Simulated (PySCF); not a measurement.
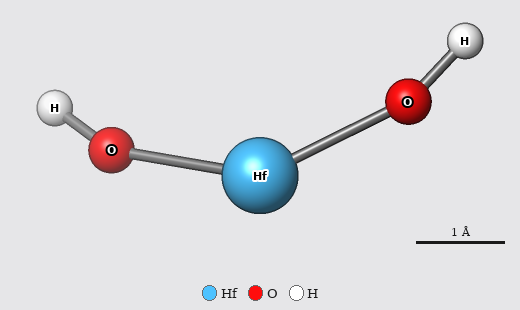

*The structure as given in the input (ball-and-stick view, seen at a tilt). Sticks mark near contacts.*

Bond lengths as drawn: Hf–O 1.90 Å and H–O 0.95 Å.

# Frequency calculation, with input and output: HfH$_{2}$O$_{2}$

- system: HfH$_{2}$O$_{2}$
- method: RKS-based PBE0, Hf def2-TZVP with ECP60, O def2-TZVP, H def2-TZVP; non-relativistic Hamiltonian with a scalar-relativistic core potential; density fitting (PySCF 2.14.0)

The input
```python
from pyscf import gto, scf, dft
mol = gto.M(atom='''
Hf    -0.108219     0.009832    -0.019353
O      0.207228    -0.047458     1.855620
O      0.837512    -0.047458    -1.668784
H      0.737887    -0.106606     2.645254
H      1.608954    -0.106606    -2.225559''',
    basis={'Hf': 'def2-TZVP', 'O': 'def2-TZVP', 'H': 'def2-TZVP'},
    ecp={'Hf': 'def2-TZVP'},
    charge=0, spin=0)
mf = dft.RKS(mol, xc='PBE0')
mf.grids.atom_grid = (75, 302)
aux = {'Hf': 'def2-universal-JKFIT', 'O': 'def2-universal-JKFIT', 'H': 'def2-universal-JKFIT'}
mf = mf.density_fit(auxbasis=aux)
mf.conv_tol = 1e-09
mf.diis_space = 10
mf.max_cycle = 60
mf.verbose = 4
mf.kernel()
```

The script is an equivalent of the set-up of the self-consistent field. The run itself was carried out by a driver, which started from the orbitals of the step before it where there was one and computed the further properties.

Command:
```bash
OMP_NUM_THREADS=4 python axn.py task.json out
```

The program's output
```
init E= -199.622907108921
  HOMO = -0.178623058537909  LUMO = -0.0600863724917637  gap/eV = 3.22555
cycle= 1 E= -199.622907108916  delta_E= 5.06e-12  |g|= 6.6e-06  |ddm|= 9.94e-06
  HOMO = -0.178622529810838  LUMO = -0.0600856899616686  gap/eV = 3.22555
Extra cycle  E= -199.6229071089  delta_E= 1.64e-11  |g|= 1.17e-05  |ddm|= 1.35e-05
converged SCF energy = -199.6229071089
```

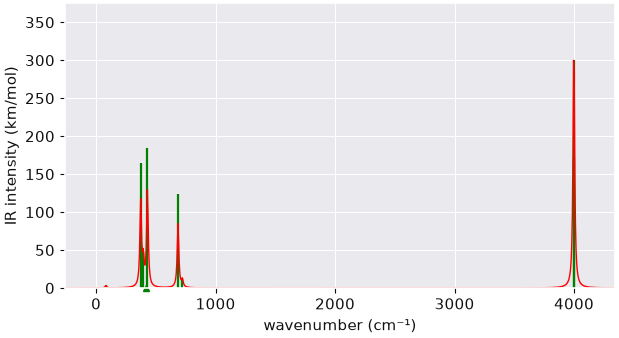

*Harmonic infrared spectrum, unscaled: sticks (degenerate modes added up, dark ones marked on the axis) with a Lorentzian envelope of 16 cm⁻¹ full width, scaled to the tallest stick.*

9 modes from 83 to 3999 cm⁻¹, none imaginary. The strongest line is at 3997 cm⁻¹ (300 km/mol). All modes, in cm⁻¹ (km/mol): 83 (4.3), 373 (164), 395 (48), 416 (0.0), 430 (184), 686 (123), 722 (13.8), 3997 (300), 3999 (172).

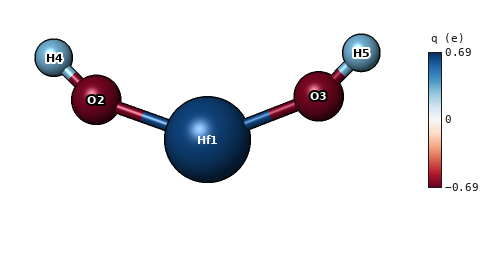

*Mulliken charges, as the colour of each atom (ball-and-stick view, seen at a tilt; atoms are numbered from 1 in the order of the input).*

By element: Hf +0.64, O −0.65 and H +0.33 e.

Summary

```json
{"quantity": "outcome", "value": "converged"}
{"quantity": "total energy", "value": "−199.622907 hartree"}
{"quantity": "HOMO", "value": "−4.86 eV"}
{"quantity": "LUMO", "value": "−1.64 eV"}
{"quantity": "zero-point energy", "value": "0.025294 hartree"}
{"quantity": "dipole moment", "value": "2.15 D"}
{"quantity": "wavenumbers, lowest and highest", "value": "83 and 3999 cm⁻¹"}
{"quantity": "hardware", "value": "4 threads of Arm Neoverse V1, 24 GiB of memory available, shared host"}
{"quantity": "wall time", "value": "70 s (CPU time 3.2 min)"}
{"quantity": "peak memory", "value": "1.5 GiB"}
```
